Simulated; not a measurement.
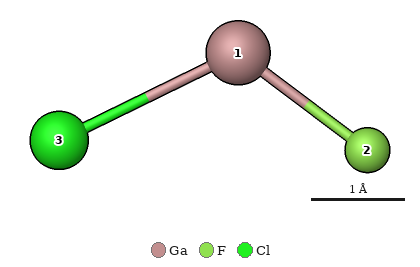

Figure 1. The structure (ball-and-stick view, seen on its broad side; atoms are numbered from 1 in the order of the input). Sticks mark near contacts. Bond lengths as drawn: Cl–Ga 2.16 Å and F–Ga 1.76 Å.

Run report: GaClF, single-point calculation

GaClF, multiplicity 2, computed with PBE0/def2-SVP, UKS, dispersion D4.

The geometry was optimised with wB97X-V/def2-SVP.

**Input file**
```yaml
crystal:
  periodic: [false, false, false]
  atoms:
    - {symbol: Ga, position_ang: [0.015777, 0.170003, -0.388024]}
    - {symbol: F, position_ang: [-0.344289, 0.145817, -2.106734]}
    - {symbol: Cl, position_ang: [0.971711, 1.944980, 0.390058]}
basis:
  gaussian:
    orbitals: def2-SVP
magnetization:
  spin_polarized: true
  initial_magnetization: 1
hamiltonian:
  xc: pbe0
  dispersion: d4
```

Machine: 1 thread of Intel Xeon @ 2.90GHz (Ice Lake), 32 GiB of memory available, shared host.

Run as:
```bash
dft run run.yaml --threads 1 --pin off --max-ram 3480MiB --events-out events.jsonl --progress --plain --runs-dir runs
```

**The program's output**
```
Functional definition: PBE0
  name "PBE0"
  parameter a = 0.25
  parameter kappa = 0.804
  parameter beta = 0.06672455060314922
  exchange = (1 - a)*pbe_x(kappa = kappa, mu = beta*pi^2/3) + a*exact_x
  correlation = pbe_c(beta = beta)
605 factors; integrals over basis functions are off by at most 6.4e-4 eV
mean field evaluation 1: about -67590.0111 eV, gradient 2.8e1 eV
mean field evaluation 2: about -67577.7077 eV, gradient 6.7e1 eV
mean field evaluation 4: about -67592.7651 eV, gradient 3.2e0 eV
mean field evaluation 8: about -67592.8233 eV, gradient 1.9e-1 eV
mean field evaluation 16: about -67592.8234 eV, gradient 7.3e-5 eV
mean field -67592.82343398 eV, -2483.9904451376 hartree, gradient 7.5e-5 eV, S^2 0.752749; 0 other end points of the search recorded, 0 dependent functions left out
reference -67592.82345819 eV, -2483.9904460273 hartree; 29, 28 occupied and 35, 36 virtual orbitals, 605 factors
Total energy: -67592.87100237 eV, -2483.9921932435 hartree
```

**Summary**

| quantity | value |
| --- | --- |
| outcome | converged |
| total energy | −2483.992193 hartree |
| SCF energy | −2483.990446 hartree |
| dispersion energy | −0.001747 hartree |
| basis functions | 64 |
| ⟨S²⟩ | 0.753 |
| SCF solution under orbital rotations | stable |
| wall time | 2 s |
| peak memory | 0.17 GiB |
